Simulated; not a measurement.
# NbC/AlN/NbC, plane by plane

A film of AlN between NbC on both sides, with empty space beyond the electrodes. The atoms were relaxed with PBE.

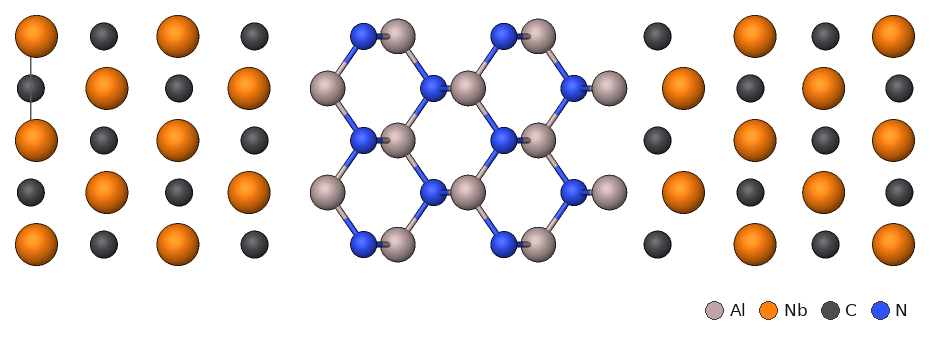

AlN has the zinc-blende structure here. Left to right the picture shows four planes of NbC, nine planes that each hold Al or N, and four planes of NbC. From its first to its last plane the AlN film measures 8.62 Å. Next to it the electrodes' nearest planes stand 2.32 Å away on the left and 1.87 Å on the right. To share one net in the plane, the materials are stretched (+) or compressed (−) along the interface: AlN by +2.3 %.

| plane | atoms | distance to the next (Å) |
| --- | --- | --- |
| 1 | 1 C and 1 Nb | 2.19 |
| 2 | 1 C and 1 Nb | 2.23 |
| 3 | 1 C and 1 Nb | 2.24 |
| 4 | 1 C and 1 Nb | 2.32 |
| 5 | 1 Al | 1.10 |
| 6 | 1 N | 1.04 |
| 7 | 1 Al | 1.10 |
| 8 | 1 N | 1.05 |
| 9 | 1 Al | 1.09 |
| 10 | 1 N | 1.05 |
| 11 | 1 Al | 1.09 |
| 12 | 1 N | 1.08 |
| 13 | 1 Al | 1.87 |
| 14 | 1 C and 1 Nb | 2.51 |
| 15 | 1 C and 1 Nb | 2.20 |
| 16 | 1 C and 1 Nb | 2.20 |
| 17 | 1 C and 1 Nb |  |

The run (relaxation of atoms, PBE, Nb8Al5C8N4, 25 atoms, k-mesh 8×8×1, cutoff 420 eV) took 2.4 min on 4 threads of Intel Xeon 6975P-C (Granite Rapids), shared host.
